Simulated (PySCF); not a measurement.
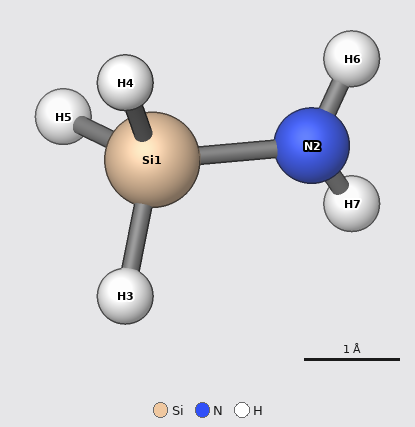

*The structure as given in the input (ball-and-stick view, seen at a tilt; atoms are numbered from 1 in the order of the input).*

Bond lengths as drawn: H–N 1.01 Å, H–Si 1.49 Å and N–Si 1.72 Å.

**Single-point calculation, with input and output: SiNH₅**

The run: single-point calculation of SiNH₅, SMILES [SiH3]N. Method and program: HF/ccECP-aug-cc-pVDZ, RHF, core potentials ccecp (PySCF 2.14.0).

The geometry comes from this level: PBE0-D4/def2-TZVP.

**Input (job.py)**
```python
from pyscf import gto, scf

mol = gto.M(
    atom='''
Si  -0.413010  -0.292700  -0.422350
N    0.611760   0.348670   0.801280
H   -0.018320  -1.706330  -0.653330
H   -1.813170  -0.217090   0.068940
H   -0.367930   0.402730  -1.743970
H    0.391580   1.238230   1.219480
H    1.609100   0.226510   0.729930
''',
    ecp={'Si': 'ccecp', 'N': 'ccecp', 'H': 'ccecp'},
    spin=0,
    max_memory=1860,
    verbose=3,
    basis='ccecp-aug-cc-pvdz',
)

mf = scf.RHF(mol)
mf.kernel()

etot = mf.e_tot
print('Final energy', etot)
```

Hardware: 1 thread of Intel Xeon @ 2.50GHz (Skylake/Cascade Lake), 189 GiB of memory available, shared host.

Launched with:
```bash
OMP_NUM_THREADS=1 python job.py
```

**Output**
```
converged SCF energy = -16.3933186575343
Final energy -16.39331865753427
```

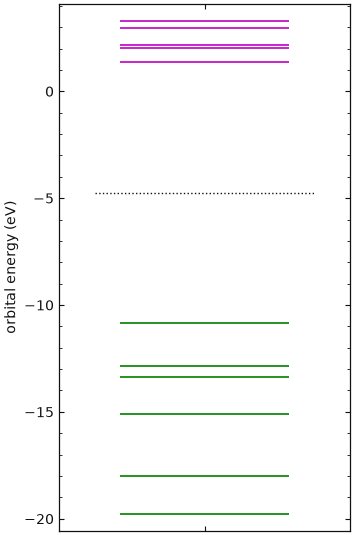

*Orbital energies near the frontier; the dotted line parts filled from empty levels, and levels within 0.02 eV of each other stand side by side.*

Highest filled −10.85 eV, lowest empty 1.37 eV, 12.22 eV apart.

**Summary**

- outcome: converged
- total energy: −16.393319 hartree
- basis functions: 89
- HOMO: −10.85 eV
- LUMO: 1.37 eV
- dipole moment: 1.27 D
- wall time: 7.5 s
- peak memory: 0.16 GiB
